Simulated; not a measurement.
# CsCaBr3: one candidate structure, part 2 of 4

Where does CsCaBr3 go from the start given, calcite type (R-3c, No. 167)?

DFT PBE, scalar-relativistic, plane waves, PAW. Earlier steps stand in the parts before.

## 3. A loose first relaxation

input.yaml reads:

```yaml
crystal:
  lattice:
    - [3.6312172722, 2.0964842696, 8.3959381859]
    - [-3.6312172722, 2.0964842696, 8.3959381859]
    - [0.0, -4.1929685391, 8.3959381859]
  atoms:
    - { symbol: Cs, position: [0.0, 0.0, 0.0] }
    - { symbol: Cs, position: [0.5, 0.5, 0.5] }
    - { symbol: Ca, position: [0.25, 0.25, 0.25] }
    - { symbol: Ca, position: [0.75, 0.75, 0.75] }
    - { symbol: Br, position: [0.512, 0.988, 0.25] }
    - { symbol: Br, position: [0.25, 0.512, 0.988] }
    - { symbol: Br, position: [0.988, 0.25, 0.512] }
    - { symbol: Br, position: [0.488, 0.012, 0.75] }
    - { symbol: Br, position: [0.75, 0.488, 0.012] }
    - { symbol: Br, position: [0.012, 0.75, 0.488] }
basis:
  ecutwfc: 420
kpoints:
  mp_grid: { grid: [3, 3, 3] }
hamiltonian:
  xc: pbe
scf:
  occupations: { method: gaussian, width: 0.1 }
  lower_state_search: "off"
output:
  forces: true
  stress: true
  eigenvalues: true
relax:
  adjacent_minimum: "off"
  f_tol: 0.04
  max_steps: 70
  cell: { stress_tol: 0.4 }
```

Command:

```bash
> dft run input.yaml --threads 1 --pin off --max-ram 2560MiB --backend cpu --events-out ev --progress --plain --runs-dir out
```

Output:

```text
Warning: RAYON_NUM_THREADS=1 ignored (pool sized by the plan → 1); use --threads N
Engine: dft, aarch64-unknown-linux-gnu
Pseudopotentials: kind: paw
Pseudopotential: Cs, paw, valence charge 9, recommended cutoff 420 eV (normal), Cs.paw
Pseudopotential: Ca, paw, valence charge 10, recommended cutoff 420 eV (normal), Ca.paw
Pseudopotential: Br, paw, valence charge 7, recommended cutoff 420 eV (normal), Br.paw
Functional definition: PBE
  parameter kappa = 0.804
  parameter beta = 0.06672455060314922
  exchange = pbe_x(kappa = kappa, mu = beta*pi^2/3)
  correlation = pbe_c(beta = beta)
Crystal: 10 atoms, lattice volume = 383.499 Å³
Basis set: ecut = 420 eV, 7475 PW (Γ), exchange–correlation on 128×128×128 points (8 copies of the dense FFT grid, shifted against one another)
Bands: 50, of which v1, the nominal top of the filled ones, is band 40 counted from 1 (39 counted from 0)
Symmetry: 12 space group operations
Space group: R-3c (ITA 167), of the structure as read, at distance tolerance 7.3e-5 Å
k-points: 6 of 27
Non-local potential: Cs, projectors of the file, l = 0: 3, l = 1: 2, l = 2: 2, l = 3: 2
Non-local potential: Ca, projectors of the file, l = 0: 3, l = 1: 2, l = 2: 2
Non-local potential: Br, projectors of the file, l = 0: 2, l = 1: 2, l = 2: 2
PAW form: soft (Blöchl's): semilocal exchange-correlation on the pseudo side does not see the compensation charge
PAW one-centre angular grid: Cs, 194 points (default); XC on 64 Gauss nodes
PAW one-centre angular grid: Ca, 110 points (default); XC on 64 Gauss nodes
PAW one-centre angular grid: Br, 110 points (default); XC on 64 Gauss nodes
Initial density: superposition of atomic densities (neutral atoms: chi_scale 0, normalization atom), corrected by the library's trained network
Initial wavefunctions: pseudopotential atomic-orbital guess
Functional: x = pbe(κ = 0.804, μ = 0.2195149727645171), c = pbe(β = 0.06672455060314922)
SCF iter   1: F=—  HF=-31659.943797 eV  |F-HF|=—  |Δ(HF+E_count)|=         —  Δρ=6.71e-3  dr2=3.50e-1  ethr=1.77e-3  ⟨swp⟩=12.2  Hψ=1821  notcnv=0
preconditioner: auto → Resta (q_TF=auto, 2.101 Å⁻¹)  ε∞=3.0  [insulator: Δε(μ)=2.996 eV  Ē_g=10.405 eV  σ=0.100 eV  W_gap=1.00  n_scr=64 (ndim 8)  ℏωp=14.7 eV  f_vac=0.201  D(μ)=0.00/eV (n_scr^D=0)  ε∞_Penn≈3.0]
SCF iter   2: F=—  HF=-31659.877708 eV  |F-HF|=—  |Δ(HF+E_count)|=   6.61e-2  Δρ=3.09e-3  dr2=4.21e-2  ethr=4.38e-4  ⟨swp⟩=3.0  Hψ=482  notcnv=0  defer=30
SCF iter   3: F=—  HF=-31659.884878 eV  |F-HF|=—  |Δ(HF+E_count)|=   7.17e-3  Δρ=9.65e-4  dr2=7.43e-3  ethr=5.26e-5  ⟨swp⟩=2.0  Hψ=540  notcnv=0  defer=30
SCF iter   4: F=—  HF=-31659.889809 eV  |F-HF|=—  |Δ(HF+E_count)|=   4.93e-3  Δρ=3.47e-4  dr2=7.56e-4  ethr=9.29e-6  ⟨swp⟩=2.0  Hψ=378  notcnv=0  defer=30
SCF iter   5: F=—  HF=-31659.891166 eV  |F-HF|=—  |Δ(HF+E_count)|=   1.36e-3  Δρ=6.65e-5  dr2=1.72e-5  ethr=9.45e-7  ⟨swp⟩=2.0  Hψ=448  notcnv=0  defer=30
SCF iter   6: F=—  HF=-31659.891097 eV  |F-HF|=—  |Δ(HF+E_count)|=   6.91e-5  Δρ=1.23e-5  dr2=9.68e-7  ethr=2.15e-8  ⟨swp⟩=2.0  Hψ=528  notcnv=0  defer=30
SCF iter   7: F=-31659.891099 eV  HF=-31659.891099 eV  |F-HF|=1.33e-7  |Δ(HF+E_count)|=   2.00e-6  Δρ=2.83e-6  dr2=4.12e-8  ethr=1.25e-10  ⟨swp⟩=16.5  Hψ=1862  notcnv=0
SCF 1 converged in 7 iterations: F = -31659.891099 eV  dr2 = 4.12e-8
relax step   1: F+E_penalty+E_count = -31659.89109932 eV  Δ(F+E_penalty+E_count) = +0.000e0 eV  max|allowed force component| = 2.036e1 eV/Å  Δτ_max = 0.0000 Å  P = +34.349 GPa  Ω = 383.499 Å³  (7 SCF iters, dr2 threshold 1.00e-7 eV, accepted)
Crystal: 10 atoms, lattice volume = 401.578 Å³
Basis set: ecut = 420 eV, 7829 PW (Γ), exchange–correlation on 128×128×128 points (8 copies of the dense FFT grid, shifted against one another)
Initial density: handed on by an earlier stage of this run
Initial wavefunctions: those handed on with the density
iter 1 solved again at ethr=1.44e-3 eV; its pass at ethr=3.10e-3 eV (dr2=1.15e0 eV) is discarded
SCF iter   1: F=—  HF=-31680.986929 eV  |F-HF|=—  |Δ(HF+E_count)|=         —  Δρ=1.24e-2  dr2=1.17e0  ethr=1.44e-3  ⟨swp⟩=1.3  Hψ=1752  notcnv=0
preconditioner: auto → Resta (q_TF=auto, 2.085 Å⁻¹)  ε∞=2.8  [insulator: Δε(μ)=4.070 eV  Ē_g=10.590 eV  σ=0.100 eV  W_gap=1.00  n_scr=64 (ndim 8)  ℏωp=14.4 eV  f_vac=0.185  D(μ)=0.00/eV (n_scr^D=0)  ε∞_Penn≈2.8]
SCF iter   2: F=—  HF=-31680.569599 eV  |F-HF|=—  |Δ(HF+E_count)|=   4.17e-1  Δρ=4.13e-3  dr2=9.27e-2  ethr=1.44e-3  ⟨swp⟩=5.0  Hψ=800  notcnv=0  defer=6
SCF iter   3: F=—  HF=-31680.533593 eV  |F-HF|=—  |Δ(HF+E_count)|=   3.60e-2  Δρ=1.33e-3  dr2=9.07e-3  ethr=1.16e-4  ⟨swp⟩=3.0  Hψ=511  notcnv=0  defer=27
SCF iter   4: F=—  HF=-31680.531170 eV  |F-HF|=—  |Δ(HF+E_count)|=   2.42e-3  Δρ=2.42e-4  dr2=4.78e-4  ethr=1.13e-5  ⟨swp⟩=2.5  Hψ=467  notcnv=0  defer=27
SCF iter   5: F=—  HF=-31680.531243 eV  |F-HF|=—  |Δ(HF+E_count)|=   7.28e-5  Δρ=8.69e-5  dr2=6.22e-5  ethr=5.98e-7  ⟨swp⟩=2.0  Hψ=502  notcnv=0  defer=27
SCF iter   6: F=—  HF=-31680.531247 eV  |F-HF|=—  |Δ(HF+E_count)|=   4.49e-6  Δρ=1.24e-5  dr2=1.10e-6  ethr=7.77e-8  ⟨swp⟩=2.0  Hψ=468  notcnv=0  defer=27
SCF iter   7: F=-31680.531249 eV  HF=-31680.531249 eV  |F-HF|=8.17e-8  |Δ(HF+E_count)|=   1.93e-6  Δρ=3.74e-6  dr2=7.69e-8  ethr=1.25e-9  ⟨swp⟩=16.2  Hψ=1795  notcnv=0
SCF 2 converged in 7 iterations: F = -31680.531249 eV  dr2 = 7.69e-8
relax step   2: F+E_penalty+E_count = -31680.53124937 eV  Δ(F+E_penalty+E_count) = -2.064e1 eV  max|allowed force component| = 8.794e0 eV/Å  Δτ_max = 0.1952 Å  P = +17.458 GPa  Ω = 401.578 Å³  energy of the carried Pulay correction = -1.027e-3 eV  (7 SCF iters, dr2 threshold 1.00e-6 eV, accepted)
Crystal: 10 atoms, lattice volume = 444.466 Å³
Basis set: ecut = 420 eV, 8633 PW (Γ), exchange–correlation on 128×128×128 points (8 copies of the dense FFT grid, shifted against one another)
iter 1 solved again at ethr=1.19e-3 eV; its pass at ethr=3.10e-3 eV (dr2=9.52e-1 eV) is discarded
SCF iter   1: F=—  HF=-31688.818055 eV  |F-HF|=—  |Δ(HF+E_count)|=         —  Δρ=8.75e-3  dr2=9.51e-1  ethr=1.19e-3  ⟨swp⟩=1.0  Hψ=1747  notcnv=0
preconditioner: auto → Resta (q_TF=auto, 2.050 Å⁻¹)  ε∞=2.7  [insulator: Δε(μ)=4.480 eV  Ē_g=10.443 eV  σ=0.100 eV  W_gap=1.00  n_scr=64 (ndim 8)  ℏωp=13.6 eV  f_vac=0.223  D(μ)=0.00/eV (n_scr^D=0)  ε∞_Penn≈2.7]
SCF iter   2: F=—  HF=-31688.495237 eV  |F-HF|=—  |Δ(HF+E_count)|=   3.23e-1  Δρ=3.00e-3  dr2=9.44e-2  ethr=1.19e-3  ⟨swp⟩=4.5  Hψ=830  notcnv=0  defer=14
SCF iter   3: F=—  HF=-31688.464050 eV  |F-HF|=—  |Δ(HF+E_count)|=   3.12e-2  Δρ=1.04e-3  dr2=8.26e-3  ethr=1.18e-4  ⟨swp⟩=3.2  Hψ=522  notcnv=0  defer=19
SCF iter   4: F=—  HF=-31688.463089 eV  |F-HF|=—  |Δ(HF+E_count)|=   9.61e-4  Δρ=1.95e-4  dr2=4.70e-4  ethr=1.03e-5  ⟨swp⟩=2.7  Hψ=537  notcnv=0  defer=20
SCF iter   5: F=—  HF=-31688.463233 eV  |F-HF|=—  |Δ(HF+E_count)|=   1.44e-4  Δρ=5.43e-5  dr2=3.21e-5  ethr=5.88e-7  ⟨swp⟩=2.0  Hψ=501  notcnv=0  defer=20
SCF iter   6: F=-31688.463245 eV  HF=-31688.463244 eV  |F-HF|=1.27e-6  |Δ(HF+E_count)|=   1.06e-5  Δρ=8.15e-6  dr2=5.70e-7  ethr=1.25e-9  ⟨swp⟩=14.2  Hψ=2059  notcnv=0
SCF 3 converged in 6 iterations: F = -31688.463245 eV  dr2 = 5.70e-7
relax step   3: F+E_penalty+E_count = -31688.46324492 eV  Δ(F+E_penalty+E_count) = -7.932e0 eV  max|allowed force component| = 3.725e0 eV/Å  Δτ_max = 0.0954 Å  P = +7.825 GPa  Ω = 444.466 Å³  energy of the carried Pulay correction = -3.284e-3 eV  (6 SCF iters, dr2 threshold 1.00e-6 eV, accepted)
[... 12 lines left out ...]
relax step   4: F+E_penalty+E_count = -31691.34499973 eV  Δ(F+E_penalty+E_count) = -2.882e0 eV  max|allowed force component| = 1.371e0 eV/Å  Δτ_max = 0.0598 Å  P = +2.943 GPa  Ω = 491.069 Å³  energy of the carried Pulay correction = -5.488e-3 eV  (7 SCF iters, dr2 threshold 1.00e-6 eV, accepted)
[... 11 lines left out ...]
relax step   5: F+E_penalty+E_count = -31692.04824917 eV  Δ(F+E_penalty+E_count) = -7.032e-1 eV  max|allowed force component| = 4.185e-1 eV/Å  Δτ_max = 0.0282 Å  P = +0.853 GPa  Ω = 524.722 Å³  energy of the carried Pulay correction = -6.941e-3 eV  (6 SCF iters, dr2 threshold 1.00e-6 eV, accepted)
[... 11 lines left out ...]
relax step   6: F+E_penalty+E_count = -31692.15467351 eV  Δ(F+E_penalty+E_count) = -1.064e-1 eV  max|allowed force component| = 3.285e-3 eV/Å  Δτ_max = 0.0017 Å  P = -0.004 GPa  Ω = 529.050 Å³  energy of the carried Pulay correction = -7.121e-3 eV  (6 SCF iters, dr2 threshold 1.00e-6 eV, accepted)
Basis set: ecut = 420 eV, 10299 PW (Γ), exchange–correlation on 144×144×144 points (8 copies of the dense FFT grid, shifted against one another)
Initial wavefunctions: pseudopotential atomic-orbital guess (no wavefunctions were taken with the density)
iter 1 solved again at ethr=1.08e-5 eV; its pass at ethr=3.10e-3 eV (dr2=8.62e-3 eV) is discarded
SCF iter   1: F=—  HF=-31692.222201 eV  |F-HF|=—  |Δ(HF+E_count)|=         —  Δρ=3.75e-4  dr2=1.08e-4  ethr=1.08e-5  ⟨swp⟩=3.5  Hψ=2282  notcnv=0
eigensolver tolerance schedule: the retry pair's looser diagonalisation over-reported the residual by 78.96 of it (diagonalisation noise at 0.38 of the residual, at the tolerance the schedule requests for it); recorded, not acted on — ethr = c·dr2/N_el stays at c = 1.0e-1
preconditioner: auto → Resta (q_TF=auto, 1.991 Å⁻¹)  ε∞=2.8  [insulator: Δε(μ)=3.986 eV  Ē_g=9.428 eV  σ=0.100 eV  W_gap=1.00  n_scr=70 (ndim 8)  ℏωp=12.5 eV  f_vac=0.227  D(μ)=0.00/eV (n_scr^D=0)  ε∞_Penn≈2.8]
SCF iter   2: F=—  HF=-31692.222493 eV  |F-HF|=—  |Δ(HF+E_count)|=   2.92e-4  Δρ=1.91e-4  dr2=2.50e-5  ethr=1.35e-7  ⟨swp⟩=2.3  Hψ=527  notcnv=0
SCF iter   3: F=—  HF=-31692.222590 eV  |F-HF|=—  |Δ(HF+E_count)|=   9.67e-5  Δρ=1.80e-5  dr2=3.07e-7  ethr=3.12e-8  ⟨swp⟩=2.0  Hψ=540  notcnv=0
SCF iter   4: F=—  HF=-31692.222733 eV  |F-HF|=—  |Δ(HF+E_count)|=   1.44e-4  Δρ=1.72e-6  dr2=8.50e-9  ethr=3.84e-10  ⟨swp⟩=2.0  Hψ=480  notcnv=0
SCF iter   5: F=-31692.222733 eV  HF=-31692.222733 eV  |F-HF|=0.00e0  |Δ(HF+E_count)|=   6.68e-9  Δρ=3.72e-7  dr2=9.42e-10  ethr=8.00e-12  ⟨swp⟩=9.0  Hψ=1358  notcnv=0
SCF 7 converged in 5 iterations: F = -31692.222733 eV  dr2 = 9.42e-10
relax step   7: F+E_penalty+E_count = -31692.22273318 eV  Δ(F+E_penalty+E_count) = -6.806e-2 eV  max|allowed force component| = 3.328e-3 eV/Å  Δτ_max = 0.0000 Å  P = +0.210 GPa  Ω = 529.050 Å³  stress off target by 3.01e-1 GPa  SCF on the basis re-selected at this cell (its energy is not comparable with the rows above)  (5 SCF iters)
basis re-selected at this cell: Δ(F+E_penalty+E_count) = -6.806e-2 eV, ΔP = +0.214 GPa vs the last step (what re-selecting the basis moved, of the pressure what is left beyond the Pulay correction that the steps carried, after the strain that the cell walked since its last selection, with what the two solves' SCF thresholds leave and, on support functions, any second-order correction that the steps lacked; it is no measure of the basis error at this ecutwfc). The dense FFT grid was sized anew with the basis: this SCF ran on 72×72×72 points, the steps before it on 64×64×64, so part of this shift can come from that change (see relax.cell in the input reference). This SCF's stress stands 3.01e-1 GPa from its target on what of the cell is left free (relax.cell.stress_tol is 4.00e-1 GPa) and its largest allowed force component is 3.33e-3 eV/Å (relax.f_tol is 4.00e-2 eV/Å): within both
SCF converged after 5 iterations
Free energy (F): -31692.222733 eV
Harris-Foulkes:  -31692.222733 eV  (|F-HF|=0.00e0)
Internal energy: -31692.222733 eV  (E = F + TS)
E sigma→0 (E₀):  -31692.222733 eV
Fermi energy:    1.444028 eV
--- Per-component energies (eV) ---
  E_band       = -757.087155
  E_kinetic    = 1641.860090
  E_local      = -4670.784731  (includes V_loc(G=0)·N_el)
  E_nonlocal   = 608.944592
  E_hartree    = 1560.973943
  E_xc         = -2212.537969
  E_vxc        = -1219.210140  (∫ρ·V_xc dr)
  E_paw        = -25329.664084  (= ΣΔE_a)
  E_vpaw       = -239.844941  (= ΣTr[D̂ρ^β])
  E_aug_tail   = -0.000016  (compensation charges beyond the density's cutoff)
  E_ewald      = -3291.014558
  E_smearing   = -0.000000  (= −TS)
  E_closure    = 0.000000  (closes the sum)
  Σ components = -31692.222733   (vs F -31692.222733, Δ=0.00e0)
--- Forces (eV/Å), atoms counted from 1 ---
  atom   1  Cs    -0.00000000    -0.00000000     0.00000000
  atom   2  Cs     0.00000000    -0.00000000     0.00000000
  atom   3  Ca    -0.00000000    -0.00000000     0.00000000
  atom   4  Ca     0.00000000     0.00000000    -0.00000000
  atom   5  Br     0.00332838     0.00000000     0.00000000
  atom   6  Br    -0.00166419     0.00288246    -0.00000000
  atom   7  Br    -0.00166419    -0.00288246     0.00000000
  atom   8  Br    -0.00332838    -0.00000000    -0.00000000
  atom   9  Br     0.00166419    -0.00288246     0.00000000
  atom  10  Br     0.00166419     0.00288246    -0.00000000
  max |Σ_I F_I| component: 2.17e-18 eV/Å
--- Stress (GPa, compression-positive) ---
        0.301239       0.000000       0.000000
        0.000000       0.301239      -0.000000
        0.000000      -0.000000       0.027222
  P = ⅓ Tr σ = 0.2099 GPa (2.099 kbar)
--- Band table (eV; the first three rows and the last of 6) ---
  k-point 0: bands = ["-39.8798", "-39.8798", "-21.0108", "-21.0107", "-20.8607", "-20.8607", "-20.8605", "-20.8605", "-19.6156", "-19.6127", "-12.8226", "-12.8097", "-12.7352", "-12.7352", "-12.7283", "-12.7283", "-6.5380", "-6.5380", "-6.5220", "-6.4465", "-6.4307", "-6.4307", "-1.6495", "-1.6142", "-1.3174", "-1.3174", "-1.2684", "-1.1734", "-1.1734", "-1.0544", "-1.0544", "-0.9377", "-0.9377", "-0.9146", "-0.8354", "-0.8354", "-0.6636", "-0.6413", "-0.6413", "-0.5494", "3.4374", "4.5578", "4.9089", "4.9089", "4.9944", "4.9944", "5.2878", "5.2878", "5.3420", "5.3420"]
  k-point 1: bands = ["-39.8798", "-39.8798", "-21.0108", "-21.0108", "-20.8607", "-20.8607", "-20.8606", "-20.8606", "-19.6148", "-19.6134", "-12.8195", "-12.8053", "-12.7390", "-12.7336", "-12.7324", "-12.7299", "-6.5112", "-6.5106", "-6.5034", "-6.4652", "-6.4584", "-6.4569", "-1.7087", "-1.6497", "-1.2937", "-1.2720", "-1.2375", "-1.2366", "-1.1364", "-1.0354", "-1.0209", "-0.9347", "-0.9346", "-0.9029", "-0.8797", "-0.7394", "-0.7373", "-0.7096", "-0.6055", "-0.5724", "3.8674", "4.3696", "4.9522", "4.9961", "5.0264", "5.0443", "5.2080", "5.2204", "5.3536", "5.4085"]
  k-point 2: bands = ["-39.8798", "-39.8798", "-21.0108", "-21.0108", "-20.8607", "-20.8607", "-20.8606", "-20.8605", "-19.6148", "-19.6134", "-12.8227", "-12.8016", "-12.7427", "-12.7383", "-12.7311", "-12.7232", "-6.5339", "-6.5269", "-6.5036", "-6.4636", "-6.4409", "-6.4348", "-1.7361", "-1.6237", "-1.2931", "-1.2808", "-1.2119", "-1.1980", "-1.1691", "-1.0456", "-1.0287", "-0.9715", "-0.9508", "-0.9043", "-0.8432", "-0.7475", "-0.7161", "-0.6770", "-0.6283", "-0.5991", "3.9722", "4.4478", "4.8937", "4.9908", "5.0486", "5.0678", "5.1852", "5.2093", "5.3357", "5.4064"]
  k-point 5: bands = ["-39.8798", "-39.8798", "-21.0108", "-21.0108", "-20.8607", "-20.8607", "-20.8606", "-20.8606", "-19.6141", "-19.6141", "-12.8163", "-12.8095", "-12.7422", "-12.7350", "-12.7331", "-12.7237", "-6.5277", "-6.5076", "-6.5055", "-6.4628", "-6.4617", "-6.4388", "-1.7090", "-1.6542", "-1.2931", "-1.2825", "-1.2619", "-1.1834", "-1.0833", "-1.0545", "-1.0078", "-0.9660", "-0.9109", "-0.8661", "-0.8184", "-0.8114", "-0.7313", "-0.7305", "-0.6458", "-0.6421", "4.2657", "4.3208", "4.9192", "4.9838", "5.0561", "5.0847", "5.2121", "5.2168", "5.3326", "5.3502"]
--- Relaxed structure (6 steps of the walk, 6 accepted, 1 SCFs on fresh bases) ---
  F+E_penalty+E_count = -31692.22273318 eV   max|allowed force component| = 3.328e-3 eV/Å   (the final SCF, on the basis selected at the relaxed cell)
  cell:  # Å, volume = 529.0501 Å³
    - [4.3030227934168614, 2.4843513681246936, 8.248194388601071]
    - [-4.3030227934168614, 2.4843513681246936, 8.248194388601071]
    - [7.715556828932852e-33, -4.968702736200268, 8.248194388615866]
  atoms:
    - { symbol: Cs, position: [1.2258546306235887e-18, -3.9841056097194294e-19, -8.274440696487614e-19] }
    - { symbol: Cs, position: [0.5, 0.5, 0.5] }
    - { symbol: Ca, position: [0.25000000000000006, 0.25, 0.25] }
    - { symbol: Ca, position: [0.7500000000000001, 0.7500000000000001, 0.75] }
    - { symbol: Br, position: [0.5643529429394508, 0.9356470570605493, 0.24999999999999994] }
    - { symbol: Br, position: [0.25000000000000017, 0.5643529429394509, 0.9356470570605492] }
    - { symbol: Br, position: [0.9356470570605495, 0.25000000000000017, 0.5643529429394508] }
    - { symbol: Br, position: [0.4356470570605493, 0.06435294293945082, 0.75] }
    - { symbol: Br, position: [0.75, 0.43564705706054935, 0.06435294293945071] }
    - { symbol: Br, position: [0.06435294293945082, 0.7500000000000001, 0.43564705706054935] }
```

Run time: 2.3 min. Hardware: 1 thread of Arm Neoverse N1, shared host; peak memory 0.78 GiB.

Relaxation path:

```
step  energy from step 1 (eV/cell)  largest force component (eV/Å)  pressure (GPa)  volume (Å³)
   1                        0.0000                         20.3586           34.35       383.50
   2                      -20.6401                          8.7941           17.46       401.58
   3                      -28.5721                          3.7248            7.83       444.47
   4                      -31.4539                          1.3711            2.94       491.07
   5                      -32.1571                          0.4185            0.85       524.72
   6                      -32.2636                          0.0033            0.00       529.05
   7                      -32.3316                          0.0033            0.21       529.05
```

Step 1 is the start. Step 7 repeats the geometry before it on a plane-wave basis chosen anew for that cell, so its energy need not be comparable with the rows above.

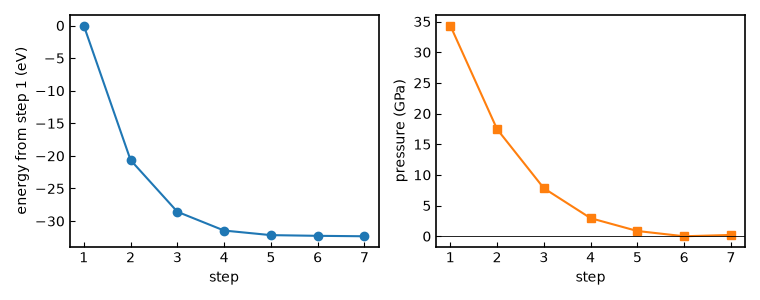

Energy and pressure along the relaxation.

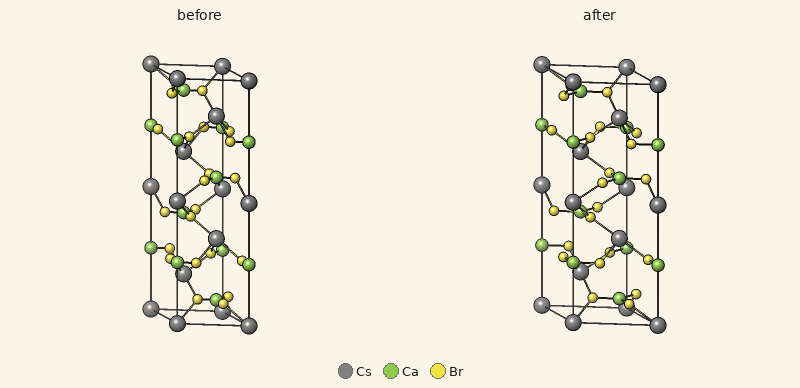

The structure before (left) and after (right) the relaxation, drawn at the same scale.

Lengths and angles in the start's conventional setting:

|  | before | after | change |
| --- | --- | --- | --- |
| a (Å) | 7.262 | 8.606 | +18.5 % |
| b (Å) | 7.262 | 8.606 | +18.5 % |
| c (Å) | 25.188 | 24.745 | -1.8 % |
| volume (Å³/atom) | 38.35 | 52.91 | +38.0 % |
| shortest distance (Å) | 1.903 | 2.705 | +42.2 % |
| space group (0.01 Å) | R-3c | R-3c | same |

Forces and stress were held to the start's 12 operations: a distortion of lower symmetry was not tested.

(Part 2 of 4 ends here.)
